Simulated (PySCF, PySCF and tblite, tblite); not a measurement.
# C₆H₅FO: conformers and averaged spectra

Which conformers does C₆H₅FO (`Oc1ccccc1F`) populate, and what do their averaged NMR parameters look like?

Programs: PySCF 2.14.0 with density-fitted response routines of our own, and tblite 0.8.0. All values are computed, except where a source is named. Atoms count from 0 throughout.

## 1. The starting structure

13 atoms, charge 0, multiplicity 1; geometry from: MMFF94s geometry.

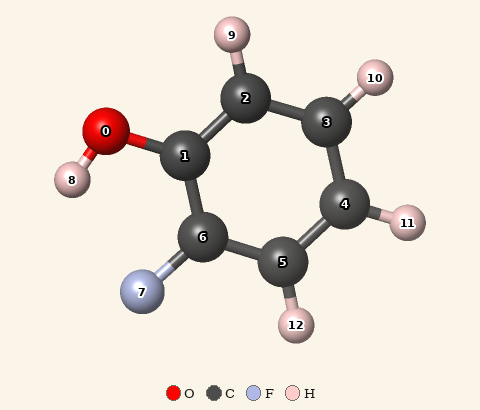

The starting geometry (oxygen red, carbon dark grey, fluorine light blue, hydrogen pink), atoms numbered.

## 2. GFN2-xTB relaxation, conformer 1

Job settings and geometry (Å):

```
{"job": {"xc": "GFN2-xTB", "basis": "xTB", "kind": "relax"}, "charge": 0, "multiplicity": 1}
O      2.230900     1.115400    -0.091700
C      0.981200     0.544400    -0.050400
C     -0.123000     1.357200     0.028200
C     -1.404300     0.791500     0.068200
C     -1.549000    -0.609100     0.070200
C     -0.424600    -1.427300    -0.005800
C      0.842300    -0.841700    -0.058200
F      1.939400    -1.616600    -0.113700
H      2.875800     0.387400    -0.131400
H     -0.020600     2.439600     0.039900
H     -2.286800     1.418800     0.126400
H     -2.543800    -1.053400     0.105100
H     -0.522000    -2.505700    -0.004600
```

On the command line:

```bash
$ OMP_NUM_THREADS=1 python ens_run.py task.json out
```

One launch serves the whole session.

Output:

```text
step      E/eV     max force
  0    -657.95926    1.564
  1    -658.00833    0.711
  2    -658.02185    0.231
  3    -658.02686    0.199
  4    -658.02872    0.098
  5    -658.02926    0.070
  6    -658.02948    0.042
  7    -658.02972    0.048
  8    -658.02996    0.045
  9    -658.03011    0.035
 10    -658.03011    0.035
 11    -658.03016    0.028
 12    -658.03024    0.024
 13    -658.03028    0.021
 14    -658.03034    0.018
 15    -658.03038    0.017
 16    -658.03041    0.015
 17    -658.03044    0.014
 18    -658.03045    0.010
 19    -658.03047    0.008
 20    -658.03048    0.007
 21    -658.03048    0.005
 22    -658.03048    0.002
```

The energy fell by 0.071 eV, and the atoms moved 0.02 Å (root mean square).

**GFN2-xTB relaxation, conformer 2**

Job settings and geometry (Å):

```
{"job": {"xc": "GFN2-xTB", "basis": "xTB", "kind": "relax"}, "charge": 0, "multiplicity": 1}
O      2.405600     0.673600     0.094600
C      1.074600     0.324500     0.032300
C      0.712900    -1.025400     0.028800
C     -0.653300    -1.349000    -0.038100
C     -1.626500    -0.355900    -0.060100
C     -1.248500     0.986800    -0.053300
C      0.107900     1.320700     0.000300
F      0.465400     2.616300     0.023900
H      2.947300    -0.129200     0.117700
H      1.440500    -1.815700     0.058800
H     -0.956000    -2.403600    -0.044400
H     -2.682800    -0.621900    -0.108500
H     -1.991500     1.779300    -0.069600
```

Output:

```text
step      E/eV     max force
  0    -657.85948    1.639
  1    -657.90071    0.647
  2    -657.91369    0.346
  3    -657.92156    0.180
  4    -657.92329    0.078
  5    -657.92373    0.067
  6    -657.92399    0.048
  7    -657.92434    0.061
  8    -657.92456    0.039
  9    -657.92456    0.039
 10    -657.92463    0.029
 11    -657.92469    0.028
 12    -657.92474    0.023
 13    -657.92482    0.024
 14    -657.92486    0.018
 15    -657.92490    0.016
 16    -657.92493    0.019
 17    -657.92496    0.013
 18    -657.92498    0.010
 19    -657.92498    0.005
 20    -657.92498    0.004
```

Relaxing gained 0.066 eV and moved the atoms by 0.02 Å on average (rms).

## 3. DFT optimisation, start 1: PBE0-D3(BJ)/def2-SVP

Job settings and geometry (Å):

```
{"job": {"kind": "geom", "xc": "PBE0", "basis": "def2-SVP", "d3": "d3bj", "grid": 1, "maxiter": 40}, "charge": 0, "multiplicity": 1}
O      2.222541     1.110092    -0.092099
C      0.993121     0.544805    -0.041064
C     -0.109450     1.226526    -0.544587
C     -1.366133     0.652396    -0.494603
C     -1.550201    -0.605445     0.055067
C     -0.466260    -1.301685     0.562387
C      0.781309    -0.718959     0.506477
F      1.865657    -1.382883     0.997831
H      2.894779     0.416015    -0.133553
H      0.045625     2.204712    -0.970023
H     -2.210749     1.194971    -0.890231
H     -2.533556    -1.046730     0.090280
H     -0.573525    -2.282492     0.997297
```

Output:

```text
step      E/eV     max force
  0    -11047.04177   1.1319
  1    -11047.10251   1.0254
  2    -11047.11733   0.5265
  3    -11047.12534   0.9850
  4    -11047.13292   0.1868
  5    -11047.13613   0.1698
  6    -11047.13906   0.2930
  7    -11047.14000   0.0394
  8    -11047.14015   0.0078
```

Wall time 59 s (1 thread of Arm Neoverse V2, shared host); peak memory 0.52 GiB.

Relaxing gained 0.098 eV and moved the atoms by 0.10 Å on average (rms).

## 4. DFT optimisation, start 2: PBE0-D3(BJ)/def2-SVP

Job settings and geometry (Å):

```
{"job": {"kind": "geom", "xc": "PBE0", "basis": "def2-SVP", "d3": "d3bj", "grid": 1, "maxiter": 40}, "charge": 0, "multiplicity": 1}
O      2.392020     0.678928     0.093698
C      1.088890     0.309526     0.041987
C      0.622332    -0.888250     0.569914
C     -0.718399    -1.223570     0.493111
C     -1.619676    -0.367377    -0.112448
C     -1.176163     0.831861    -0.644813
C      0.161709     1.159271    -0.565300
F      0.582538     2.328628    -1.087941
H      2.956125    -0.103246     0.116201
H      1.324528    -1.560562     1.044521
H     -1.055102    -2.160153     0.910019
H     -2.664306    -0.627807    -0.173099
H     -1.853356     1.521371    -1.123197
```

Output:

```text
step      E/eV     max force
  0    -11046.93829   1.0795
  1    -11046.98063   1.2292
  2    -11046.97049   0.9566
  3    -11047.00012   0.1835
  4    -11047.00460   0.3072
  5    -11047.00880   0.4431
  6    -11047.01149   0.0520
  7    -11047.01227   0.0981
  8    -11047.01245   0.0250
  9    -11047.01247   0.0105
```

It took 65 s on 1 thread of Arm Neoverse V2, shared host; peak memory 0.52 GiB.

Gain 0.074 eV; displacement 0.10 Å root mean square.

## 5. Shieldings, conformer 1: PBE0/pcSseg-1

Job settings and geometry (Å):

```
{"job": {"xc": "PBE0", "basis": "pcSseg-1", "kind": "nmr", "pop": true}, "charge": 0, "multiplicity": 1}
O      2.234470     1.066998    -0.193920
C      1.002870     0.532966    -0.111174
C     -0.110286     1.228656    -0.583220
C     -1.380892     0.663157    -0.487746
C     -1.559012    -0.599214     0.076981
C     -0.453029    -1.306127     0.552070
C      0.801227    -0.732708     0.451033
F      1.895719    -1.376770     0.895618
H      2.862488     0.433330     0.176051
H      0.045138     2.215771    -1.022774
H     -2.243087     1.220103    -0.861006
H     -2.555732    -1.038064     0.150260
H     -0.546716    -2.296775     1.001005
```

Output:

```text
coarse grid: 11792 points
cycle   1  E = -406.0652889633  dE =  1.483e+00  |g| = 6.930e-01  |ddm| = 3.616e+00
cycle   2  E = -405.9739692208  dE =  9.132e-02  |g| = 9.876e-01  |ddm| = 1.320e+00
cycle   3  E = -406.1514424513  dE = -1.775e-01  |g| = 1.138e-01  |ddm| = 8.609e-01
cycle   4  E = -406.1543894722  dE = -2.947e-03  |g| = 3.897e-02  |ddm| = 1.396e-01
cycle   5  E = -406.1547304122  dE = -3.409e-04  |g| = 1.414e-02  |ddm| = 4.741e-02
cycle   6  E = -406.1547772443  dE = -4.683e-05  |g| = 3.973e-03  |ddm| = 1.597e-02
cycle   7  E = -406.1547811686  dE = -3.924e-06  |g| = 8.762e-04  |ddm| = 3.794e-03
final grid: 116920 points
cycle   8  E = -406.2175044434  dE = -2.464e-05  |g| = 9.243e-03  |ddm| = 3.569e-02
cycle   9  E = -406.2174835666  dE =  2.088e-05  |g| = 1.404e-02  |ddm| = 1.873e-02
cycle  10  E = -406.2175222483  dE = -3.868e-05  |g| = 1.122e-03  |ddm| = 1.154e-02
cycle  11  E = -406.2175225146  dE = -2.663e-07  |g| = 2.540e-04  |ddm| = 1.245e-03
cycle  12  E = -406.2175225253  dE = -1.067e-08  |g| = 1.473e-04  |ddm| = 3.546e-04
cycle  13  E = -406.2175225310  dE = -5.724e-09  |g| = 2.101e-05  |ddm| = 1.461e-04
cycle  14  E = -406.2175225311  dE = -9.561e-11  |g| = 7.090e-06  |ddm| = 2.200e-05
converged SCF energy = -406.2175225311

GIAO shielding tensors (ppm)
atom      isotropic    diamagn.    paramagn.     s11        s22        s33       span
  0 O      236.270     386.206    -149.936    188.472    220.850    299.488    111.016
  1 C       33.796     254.581    -220.785    -34.903     12.474    123.818    158.721
  2 C       63.423     253.402    -189.979    -21.672     47.497    164.444    186.116
  3 C       53.919     253.453    -199.534    -53.619     40.875    174.500    228.119
  4 C       60.510     254.244    -193.734    -40.087     48.389    173.228    213.315
  5 C       64.483     257.083    -192.600    -20.985     48.544    165.889    186.874
  6 C       27.612     253.269    -225.657    -36.320     31.134     88.022    124.342
  7 F      335.749     476.228    -140.479    274.954    311.152    421.141    146.188
  8 H       26.546      31.575      -5.028     16.103     27.924     35.612     19.509
  9 H       24.138      29.622      -5.484     20.518     24.509     27.388      6.870
 10 H       24.092      29.824      -5.732     20.759     25.094     26.422      5.663
 11 H       24.384      29.989      -5.605     20.922     25.785     26.445      5.523
 12 H       24.104      29.866      -5.762     20.690     24.568     27.055      6.365
```

Wall time 14 s (1 thread of Arm Neoverse V2, shared host); peak memory 0.91 GiB.

In short: HOMO -6.71 eV, LUMO -0.37 eV; dipole 0.71 D.

## 6. Single-point energy, conformer 1: PBE0/def2-TZVP

Changed since step 5:

```diff
@@ -1,2 +1,2 @@
-{"job": {"xc": "PBE0", "basis": "pcSseg-1", "kind": "nmr", "pop": true}, "charge": 0, "multiplicity": 1}
+{"job": {"xc": "PBE0", "basis": "def2-TZVP", "kind": "sp"}, "charge": 0, "multiplicity": 1}
 O      2.234470     1.066998    -0.193920
```

Output:

```text
coarse grid: 11792 points
cycle   1  E = -406.3360950326  dE =  1.477e+00  |g| = 7.186e-01  |ddm| = 5.520e+00
cycle   2  E = -406.2361310540  dE =  9.996e-02  |g| = 1.034e+00  |ddm| = 2.724e+00
cycle   3  E = -406.4268221279  dE = -1.907e-01  |g| = 1.226e-01  |ddm| = 1.955e+00
cycle   4  E = -406.4300796343  dE = -3.258e-03  |g| = 4.684e-02  |ddm| = 1.595e-01
cycle   5  E = -406.4305897865  dE = -5.102e-04  |g| = 1.417e-02  |ddm| = 5.731e-02
cycle   6  E = -406.4306343116  dE = -4.453e-05  |g| = 4.813e-03  |ddm| = 1.593e-02
cycle   7  E = -406.4306401925  dE = -5.881e-06  |g| = 7.608e-04  |ddm| = 4.885e-03
final grid: 116920 points
cycle   8  E = -406.4188251035  dE = -6.147e-05  |g| = 8.393e-03  |ddm| = 8.157e-02
cycle   9  E = -406.4188089562  dE =  1.615e-05  |g| = 1.231e-02  |ddm| = 1.999e-02
cycle  10  E = -406.4188394700  dE = -3.051e-05  |g| = 1.325e-03  |ddm| = 1.595e-02
cycle  11  E = -406.4188397821  dE = -3.121e-07  |g| = 3.687e-04  |ddm| = 2.724e-03
cycle  12  E = -406.4188398095  dE = -2.742e-08  |g| = 1.623e-04  |ddm| = 4.666e-04
cycle  13  E = -406.4188398162  dE = -6.730e-09  |g| = 4.046e-05  |ddm| = 1.463e-04
cycle  14  E = -406.4188398166  dE = -3.882e-10  |g| = 5.861e-06  |ddm| = 3.240e-05
converged SCF energy = -406.4188398166
```

Wall time 16 s (1 thread of Arm Neoverse V2, shared host); peak memory 0.96 GiB.

Key values: HOMO -6.65 eV, LUMO -0.36 eV; dipole 0.65 D.

## 7. Shieldings, conformer 2: PBE0/pcSseg-1

Job settings and geometry (Å):

```
{"job": {"xc": "PBE0", "basis": "pcSseg-1", "kind": "nmr", "pop": false}, "charge": 0, "multiplicity": 1}
O      2.395026     0.664735    -0.029452
C      1.102888     0.287270    -0.024554
C      0.640048    -0.912830     0.517699
C     -0.717128    -1.235809     0.485818
C     -1.631842    -0.359994    -0.090828
C     -1.182029     0.844016    -0.636815
C      0.165918     1.158420    -0.600994
F      0.599559     2.304621    -1.118613
H      2.924569    -0.021652     0.389265
H      1.360114    -1.601054     0.971504
H     -1.054202    -2.180513     0.917602
H     -2.694821    -0.606453    -0.119231
H     -1.866960     1.557863    -1.098747
```

Output:

```text
coarse grid: 11792 points
cycle   1  E = -406.0606821951  dE =  1.494e+00  |g| = 6.923e-01  |ddm| = 3.604e+00
cycle   2  E = -405.9865238698  dE =  7.416e-02  |g| = 9.566e-01  |ddm| = 1.450e+00
cycle   3  E = -406.1477294231  dE = -1.612e-01  |g| = 1.086e-01  |ddm| = 8.516e-01
cycle   4  E = -406.1503077292  dE = -2.578e-03  |g| = 3.580e-02  |ddm| = 1.264e-01
cycle   5  E = -406.1505965721  dE = -2.888e-04  |g| = 1.303e-02  |ddm| = 4.430e-02
cycle   6  E = -406.1506346493  dE = -3.808e-05  |g| = 4.627e-03  |ddm| = 1.628e-02
cycle   7  E = -406.1506399573  dE = -5.308e-06  |g| = 8.784e-04  |ddm| = 4.737e-03
final grid: 116920 points
cycle   8  E = -406.2128618831  dE = -2.491e-05  |g| = 9.101e-03  |ddm| = 3.507e-02
cycle   9  E = -406.2128410081  dE =  2.088e-05  |g| = 1.390e-02  |ddm| = 1.899e-02
cycle  10  E = -406.2128793383  dE = -3.833e-05  |g| = 1.266e-03  |ddm| = 1.209e-02
cycle  11  E = -406.2128796831  dE = -3.448e-07  |g| = 2.743e-04  |ddm| = 1.475e-03
cycle  12  E = -406.2128796959  dE = -1.283e-08  |g| = 1.581e-04  |ddm| = 3.848e-04
cycle  13  E = -406.2128797025  dE = -6.613e-09  |g| = 1.962e-05  |ddm| = 1.528e-04
cycle  14  E = -406.2128797026  dE = -8.242e-11  |g| = 4.405e-06  |ddm| = 1.916e-05
converged SCF energy = -406.2128797026

GIAO shielding tensors (ppm)
atom      isotropic    diamagn.    paramagn.     s11        s22        s33       span
  0 O      226.442     384.847    -158.405    185.463    241.549    252.314     66.852
  1 C       33.840     255.502    -221.662    -34.612     12.734    123.398    158.011
  2 C       65.577     257.928    -192.350    -19.088     62.752    153.068    172.157
  3 C       55.781     253.557    -197.776    -50.596     44.169    173.769    224.366
  4 C       59.441     254.230    -194.789    -42.980     48.019    173.283    216.264
  5 C       61.691     256.986    -195.296    -25.707     47.039    163.740    189.446
  6 C       26.502     248.380    -221.878    -39.206     28.694     90.018    129.224
  7 F      314.737     472.800    -158.063    245.062    280.919    418.230    173.168
  8 H       27.667      30.911      -3.244     19.603     26.012     37.387     17.784
  9 H       24.653      31.611      -6.959     21.126     24.977     27.855      6.730
 10 H       24.252      30.139      -5.888     20.901     25.298     26.556      5.654
 11 H       24.351      29.957      -5.605     20.998     25.637     26.419      5.422
 12 H       24.107      29.458      -5.351     20.809     24.420     27.090      6.281
```

Run time: 13 s. Hardware: 1 thread of Arm Neoverse V2, shared host; peak memory 0.9 GiB.

Key values: HOMO -6.66 eV, LUMO -0.35 eV; dipole 2.60 D.

## 8. Single-point energy, conformer 2: PBE0/def2-TZVP

Changed since step 7:

```diff
@@ -1,2 +1,2 @@
-{"job": {"xc": "PBE0", "basis": "pcSseg-1", "kind": "nmr", "pop": false}, "charge": 0, "multiplicity": 1}
+{"job": {"xc": "PBE0", "basis": "def2-TZVP", "kind": "sp"}, "charge": 0, "multiplicity": 1}
 O      2.395026     0.664735    -0.029452
```

Output:

```text
coarse grid: 11792 points
cycle   1  E = -406.3320249628  dE =  1.488e+00  |g| = 7.189e-01  |ddm| = 5.227e+00
cycle   2  E = -406.2497421437  dE =  8.228e-02  |g| = 1.003e+00  |ddm| = 2.359e+00
cycle   3  E = -406.4242126870  dE = -1.745e-01  |g| = 1.148e-01  |ddm| = 1.437e+00
cycle   4  E = -406.4269098229  dE = -2.697e-03  |g| = 4.277e-02  |ddm| = 1.787e-01
cycle   5  E = -406.4273441494  dE = -4.343e-04  |g| = 1.152e-02  |ddm| = 5.509e-02
cycle   6  E = -406.4273692264  dE = -2.508e-05  |g| = 5.702e-03  |ddm| = 1.475e-02
cycle   7  E = -406.4273774255  dE = -8.199e-06  |g| = 7.374e-04  |ddm| = 5.816e-03
final grid: 116920 points
cycle   8  E = -406.4147100161  dE = -6.049e-05  |g| = 8.224e-03  |ddm| = 9.234e-02
cycle   9  E = -406.4146939126  dE =  1.610e-05  |g| = 1.210e-02  |ddm| = 1.654e-02
cycle  10  E = -406.4147240579  dE = -3.015e-05  |g| = 1.475e-03  |ddm| = 1.150e-02
cycle  11  E = -406.4147244660  dE = -4.081e-07  |g| = 3.934e-04  |ddm| = 3.316e-03
cycle  12  E = -406.4147244971  dE = -3.113e-08  |g| = 1.818e-04  |ddm| = 6.095e-04
cycle  13  E = -406.4147245055  dE = -8.395e-09  |g| = 3.817e-05  |ddm| = 1.546e-04
cycle  14  E = -406.4147245059  dE = -3.295e-10  |g| = 4.455e-06  |ddm| = 3.296e-05
converged SCF energy = -406.4147245059
```

Wall time 16 s (1 thread of Arm Neoverse V2, shared host); peak memory 0.97 GiB.

In short: HOMO -6.61 eV, LUMO -0.35 eV; dipole 2.52 D.

## 9. The ensemble: properties at PBE0/pcSseg-1

Job settings and geometry (Å):

```
{"job": {"study": "conf", "smiles": "Oc1ccccc1F", "search": {"seed": 1178, "n_embed": 90, "ff_keep": 14, "window": 4.0, "nmax": 5, "temps": [200, 250, 298.15, 350, 400], "t_ref": 298.15, "order": 0.002, "geom": true}, "level": {"nmr": {"xc": "PBE0", "basis": "pcSseg-1"}, "sp": {"xc": "PBE0", "basis": "def2-TZVP"}}, "kind": "conf"}, "charge": 0, "multiplicity": 1}
O      2.234470     1.066998    -0.193920
C      1.002870     0.532966    -0.111174
C     -0.110286     1.228656    -0.583220
C     -1.380892     0.663157    -0.487746
C     -1.559012    -0.599214     0.076981
C     -0.453029    -1.306127     0.552070
C      0.801227    -0.732708     0.451033
F      1.895719    -1.376770     0.895618
H      2.862488     0.433330     0.176051
H      0.045138     2.215771    -1.022774
H     -2.243087     1.220103    -0.861006
H     -2.555732    -1.038064     0.150260
H     -0.546716    -2.296775     1.001005
```

Output:

```text
conformer  sym    E(xTB)   E(DFT)   G(298.15 K)  weight  dipole/D
    1     Cs      0.000    0.000    0.000   0.9859    0.653
    2     Cs      2.457    2.595    2.516   0.0141    2.522

mean shielding (ppm) by class
class atoms           200 K      250 K   298.15 K      350 K      400 K
  0 O  0            236.253     236.21    236.132     236.01    235.863
  1 C  1             33.796     33.796     33.797     33.797     33.798
  2 C  2             63.427     63.436     63.453      63.48     63.512
  3 C  3             53.922      53.93     53.945     53.968     53.996
  4 C  4             60.508     60.503     60.495     60.481     60.465
  5 C  5             64.478     64.465     64.443     64.408     64.367
  6 C  6              27.61     27.605     27.597     27.583     27.566
  7 F  7            335.713    335.619    335.452    335.192    334.877
  8 H  8             26.548     26.553     26.562     26.576     26.593
  9 H  9             24.139     24.141     24.145     24.152      24.16
 10 H  10            24.092     24.093     24.094     24.096     24.099
 11 H  11            24.384     24.384     24.384     24.383     24.383
 12 H  12            24.104     24.104     24.104     24.104     24.104
```

Run time: 60 s. Hardware: 1 thread of Arm Neoverse V2, shared host. This counts the runs that the step sums up.

The search (ETKDG and KDG, MMFF94s, GFN2-xTB) embedded 90 structures, kept 2 distinct ones after the force field and 2 after xTB; 2 were carried on (window 4.0 kcal/mol at the search's own energies). Energies: PBE0/def2-TZVP with D3(BJ).

The conformers at 298 K:

```csv
no.,group,mirror pair,ΔE xTB,ΔE DFT,ΔG,weight (%),μ (D),H8–O0–C1–C2 (°),"A, B, C (GHz)"
1,Cs,no,0.00,0.00,0.00,98.6,0.65,-180,"3.37, 2.23, 1.34"
2,Cs,no,2.46,2.60,2.52,1.4,2.52,0,"3.31, 2.25, 1.34"
```

Energies in kcal/mol. ΔG holds xTB vibrations and rotation, symmetry numbers and mirror pairs.

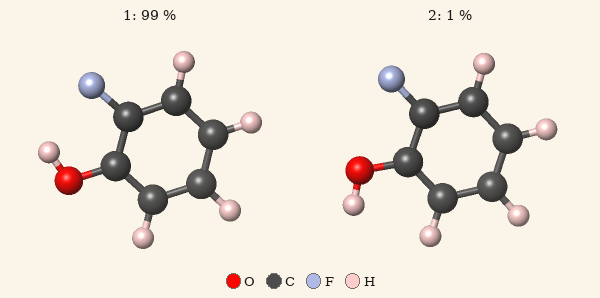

The conformers with their weights.

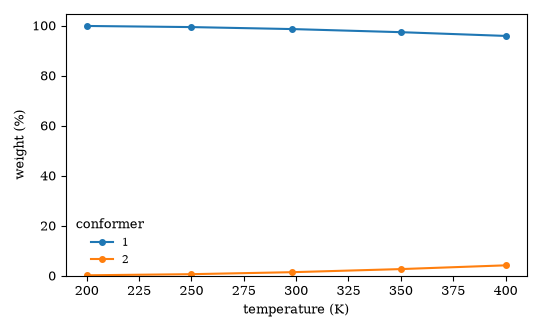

Weights against temperature.

How the weights hang on the way they are made:

```csv
scheme,1,2,mean μ (D)
DFT free energy,99,1,0.68
"DFT energy, symmetry counted",99,1,0.68
DFT energy alone,99,1,0.68
"xTB energy, symmetry counted",98,2,0.68
xTB free energy,98,2,0.69
lowest conformer only,100,0,0.65
equal weights,50,50,1.59
conformers found from three starts alone,100,0,0.65
```

Shifts against references run at the same level ($^{19}$F CFCl3 177.2, $^{13}$C TMS 184.4, $^{1}$H TMS 31.27, $^{17}$O H2O 334.6 ppm of shielding), by class of atoms, at 298 K:

```csv
atoms,environment,no. 1,no. 2,average
C6,aromatic carbon bearing fluorine,156.8,157.9,156.8
C1,aromatic carbon bearing oxygen,150.6,150.6,150.6
C3,aromatic CH,130.5,128.6,130.5
C4,aromatic CH,123.9,125.0,123.9
C2,aromatic CH,121.0,118.8,121.0
C5,aromatic CH,119.9,122.7,120.0
H10,hydrogen on an aromatic CH,7.18,7.02,7.17
H12,hydrogen on an aromatic CH,7.16,7.16,7.16
H9,hydrogen on an aromatic CH,7.13,6.61,7.12
H11,hydrogen on an aromatic CH,6.88,6.92,6.88
H8,hydrogen on a phenol-type oxygen,4.72,3.60,4.70
O0,phenol-type oxygen,98.3,108.1,98.4
F7,aryl fluorine,-158.5,-137.5,-158.2
```

Effective distances for nuclear Overhauser effects, ⟨r⁻⁶⟩^(−1/6) over all pairs of two classes (Å): H10···H11 2.49; H9···H10 2.50; H11···H12 2.52; H8···H9 3.45.

(Part 1 of 4 ends here.)
